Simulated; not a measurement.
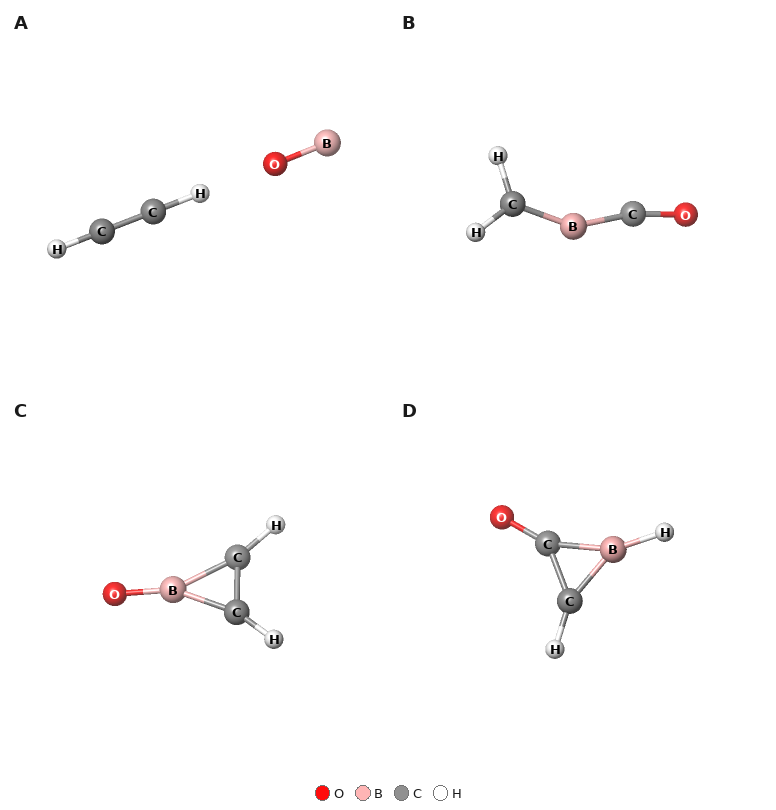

4 stationary structures of one formula. Charge −1, singlet. Geometries: PBE-D4/def2-SVPD. Electronic energies: PBE-D4/def2-SVPD, without zero-point energy. No frequency run is at hand to confirm each as a minimum.

Which structure is the most stable?

C is lowest (C2v); D lies 63.7 kJ/mol above it (Cs), A lies 119.8 kJ/mol above it (C∞v), B lies 127.8 kJ/mol above it.

Time and hardware: 4 timed runs behind this (inputs of 6 atoms) took 5.5 to 36 s of wall time each, on 2 threads of Arm Neoverse V2. The hosts were shared, so the times are rough. The program was a development build.
